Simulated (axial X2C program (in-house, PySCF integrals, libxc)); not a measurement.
BhH: relativistic diatomic calculation

BhH, single determinant with Ω = 2. Computed at this level: PBE0, two-component X2C with atomic mean-field Coulomb and Gaunt terms, Bh dyall-v3z, H dyall-v3z (cores contracted) (axial X2C program (in-house, PySCF integrals, libxc)).

### The input
```
{"zs": [107, 1], "q": 0, "bas": ["dyall-v3z", "dyall-v3z"], "levels": ["PBE0", "HF", "PBE", "BHandHLYP"], "cc": false, "r0": 1.73, "npts": 10, "nst": 2, "ntry": 6}
```

The line is the task of a batch: nuclear charges, charge, bases, the levels to run, a first guess of the distance and further settings. This report covers PBE0 with spin-orbit coupling. The log is that of the reference distance 1.688 Å.

Hardware: 1 CPU thread, shared host.

Launched within a batch (the task file carries these settings):
```bash
python <driver script> task.json out
```

### The program's output
```
two-component X2C + atomic mean field  PBE0
basis functions 220  fitting functions 1036  grid points 5067
iter        total energy     max residual
   1     -41709.616165488     7.71e+00
   2     -41711.859428965     5.20e-02
   3     -41711.829699752     7.17e-02
   4     -41711.893018161     9.86e-03
   5     -41711.894317715     6.73e-04
   6     -41711.894320821     7.67e-04
   7     -41711.894330590     8.23e-05
   8     -41711.894331244     3.65e-05
   9     -41711.894331561     1.50e-05
  10     -41711.894331608     7.05e-06
  11     -41711.894331616     2.59e-06
  12     -41711.894331617     1.01e-06
converged
one-electron -56237.10210918  Coulomb 15200.43535945  exact exchange -160.72202066  xc functional -495.29812613  nuclear repulsion 33.54381610  atomic mean-field constant -52.75125119
```

### The points of the curve

```
R (Å)    E (hartree)  dipole (D; origin at the first atom, positive when the second is positive)  highest filled (eV)  lowest empty (eV)
1.469  −41711.874545                                                                       −0.51                −5.54              −2.30
1.536  −41711.885933                                                                       −0.53                −5.59              −2.40
1.587  −41711.890944                                                                       −0.55                −5.62              −2.48
1.637  −41711.893589                                                                       −0.57                −5.63              −2.55
1.688  −41711.894332                                                                       −0.60                −5.65              −2.63
1.747  −41711.893321                                                                       −0.64                −5.67              −2.72
1.806  −41711.890772                                                                       −0.68                −5.70              −2.80
1.882  −41711.885898                                                                       −0.74                −5.73              −2.91
1.975  −41711.878409                                                                       −0.81                −5.79              −3.03
2.110  −41711.866353                                                                       −0.90                −5.89              −3.16
```

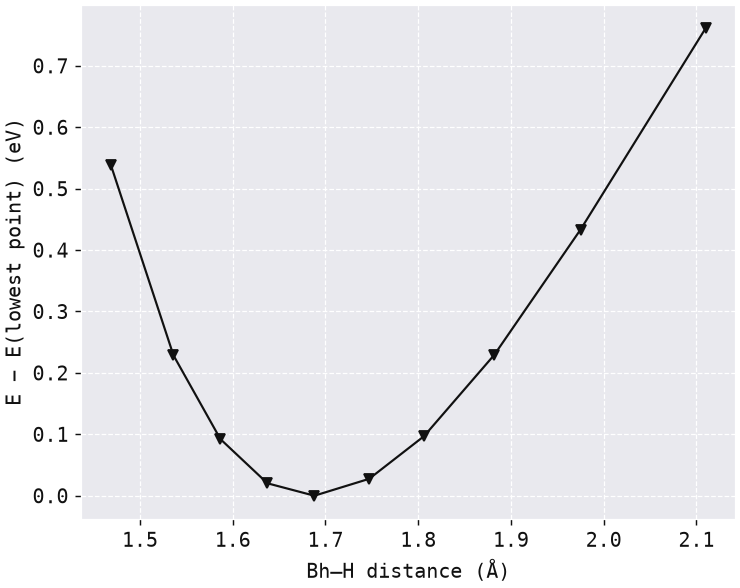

*Energy at 10 bond lengths, for one set of occupations held fixed; the line joins the points.*

A polynomial of degree 6 through 9 points gives rₑ = 1.686 Å, ωₑ = 2087 cm⁻¹, ωₑxₑ = 41 cm⁻¹ and Bₑ = 5.908 cm⁻¹. The minimum lies 2.03 eV below Bh + H, each computed as one determinant at the same level.

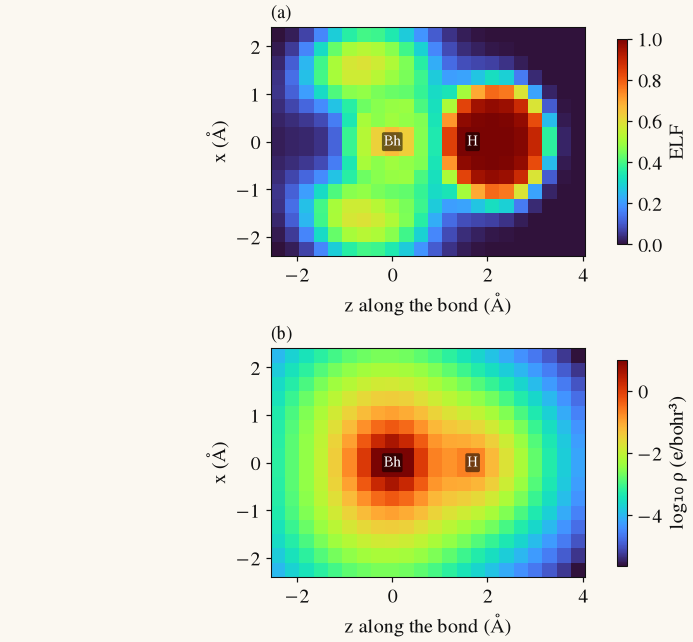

*(a) electron localisation function; (b) electron density on a logarithmic scale, in a plane that holds the axis, at 1.69 Å, on points 0.3 Å apart (one half computed, the other mirrored); the structure near the nuclei is finer than these points.*

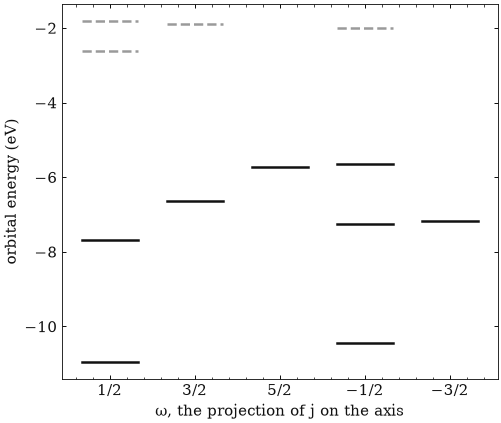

*Orbital energies near the frontier at 1.69 Å, filled (solid) and empty (dashed).*

The highest filled spinor (−1/2; 49 % Bh s, 29 % Bh d) lies at −5.65 eV, the lowest empty one (1/2; 46 % Bh p, 39 % Bh d) at −2.63 eV.

### Key numbers

```tsv
quantity	value
outcome	converged
bond length rₑ	1.686 Å
ωₑ	2087 cm⁻¹
energy at the minimum	−41711.89433 hartree
depth below the fragments	2.03 eV
wall time	18 s
```
